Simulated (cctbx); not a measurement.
# What bonding does to the structure factors of SnAu

SnAu (space group P6₃/mmc, No. 194); a = 3.738 Å and c = 7.845 Å. Static structure factors of the conventional cell, from a PBE density from GPAW (a 450 eV cutoff and 7 × 7 × 3 k-points), are set against those of free spherical atoms at the same places. The geometry is the one relaxed with PBE. The right panel gives the relative changes of the structure factors for X-rays and for electrons, without the weakest reflections.

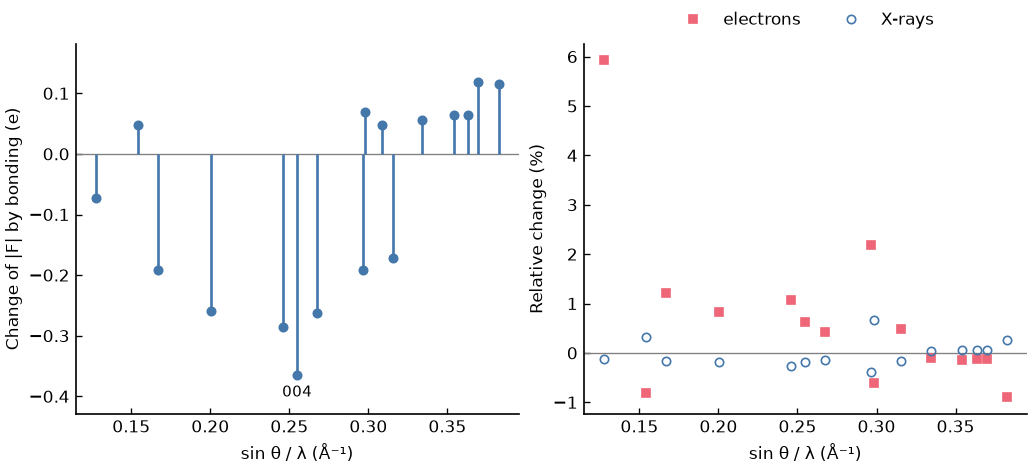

Among the reflections shown the largest change is on 004: |F| goes from 199.91 to 199.55 e, a change of −0.2 %. Electrons feel the nuclei and the electrons together, and at low angles the two nearly cancel, so the same change of density weighs more: for electrons the structure factor of 002 changes by 5.9 %, for X-rays by −0.1 %.

| reflection | d (Å) | free atoms (e) | crystal (e) | change (e) |
| --- | --- | --- | --- | --- |
| 002 | 3.922 | 56.77 | 56.70 | −0.073 |
| 100 | 3.237 | 15.14 | 15.18 | 0.048 |
| 101 | 2.992 | 121.13 | 120.94 | −0.191 |
| 102 | 2.497 | 147.77 | 147.51 | −0.259 |
| 103 | 2.034 | 110.00 | 109.71 | −0.286 |
| 004 | 1.961 | 199.91 | 199.55 | −0.365 |
| 110 | 1.869 | 196.57 | 196.31 | −0.263 |
| 112 | 1.687 | 49.32 | 49.13 | −0.191 |

Values given without a source come from calculations.

Wall times in the study that this comes from, which may hold more runs than are used here (SnAu), on shared hosts:

| program | run | level | atoms | k-mesh | cutoff | hardware | wall time |
| --- | --- | --- | --- | --- | --- | --- | --- |
| GPAW | SCF and density | PBE | 4 | 7×7×3 | 450 eV | 4 MPI ranks of Arm Neoverse N1 | 16 s |
| cctbx | structure factors | – | – | – | – | 1 thread of Arm Neoverse N1 | 0.4 s |

Each time is that of one step. Some steps read the files of earlier runs, which need not all be listed here.
